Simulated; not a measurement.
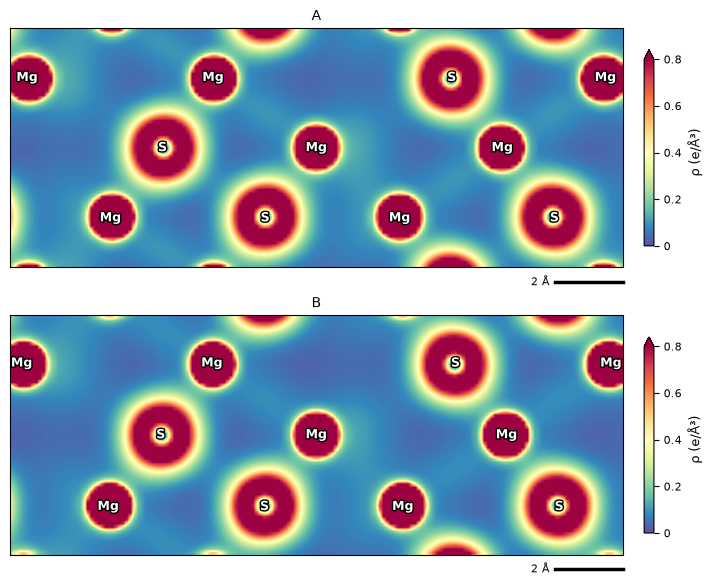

Mg₃S₂. The valence pseudo-density of two cells that differ in size, on the (110) plane of each (indices in the axes of the calculation cell), at one length scale and on one colour scale; one has 18.8 and the other 20.0 Å³ an atom.

Space group P6₃mc; a generated structure, not necessarily the stable one.

The calculation used DFT PBE, scalar-relativistic, plane waves, PAW.

The larger cell:

```cif
data_structure
_symmetry_space_group_name_H-M 'P 1'
_symmetry_Int_Tables_number 1
_cell_length_a 3.6501
_cell_length_b 3.6498
_cell_length_c 17.3124
_cell_angle_alpha 90.000
_cell_angle_beta 89.976
_cell_angle_gamma 120.002
_cell_volume 199.73
loop_
_atom_site_label
_atom_site_type_symbol
_atom_site_fract_x
_atom_site_fract_y
_atom_site_fract_z
_atom_site_occupancy
Mg1 Mg 0.58291 0.41626 0.17656 1
Mg2 Mg 0.91647 0.08342 0.67657 1
Mg3 Mg 0.25022 0.74979 0.82347 1
Mg4 Mg 0.25071 0.75066 0.32347 1
Mg5 Mg 0.91642 0.08293 0.99943 1
Mg6 Mg 0.58350 0.41704 0.49944 1
S1 S 0.24949 0.74947 0.08831 1
S2 S 0.24989 0.75023 0.58830 1
S3 S 0.91709 0.08382 0.41223 1
S4 S 0.58331 0.41637 0.91223 1
```

The smaller cell: a = 3.571 Å, b = 3.571 Å, c = 16.992 Å, α = 90.00°, β = 90.00°, γ = 120.00°.

Which is the denser cell? Describe the effect of the change.

Panel A is the smaller cell, by 6 % in volume. From the larger cell to the smaller, the shortest Mg–S contact goes from 2.59 to 2.55 Å, and the density at its midpoint from 0.28 to 0.3 e/Å³; the pressure goes from 0.0 to 3.9 GPa.

Wall time of the runs with 10 atoms in the input: PBE cell relaxation, 47 s on 3 threads; PBE fixed-volume relaxation, 1.7 min on one thread. They ran on AMD EPYC 9R45 (Zen 5). Launch command of the longer: `dft run input.yaml --threads 1 --pin off --max-ram 2560MiB --backend cpu --events-out ev --progress --plain --runs-dir out`. Each time covers all that its run computed. The hosts were shared, so the times are rough. The program was a development build.
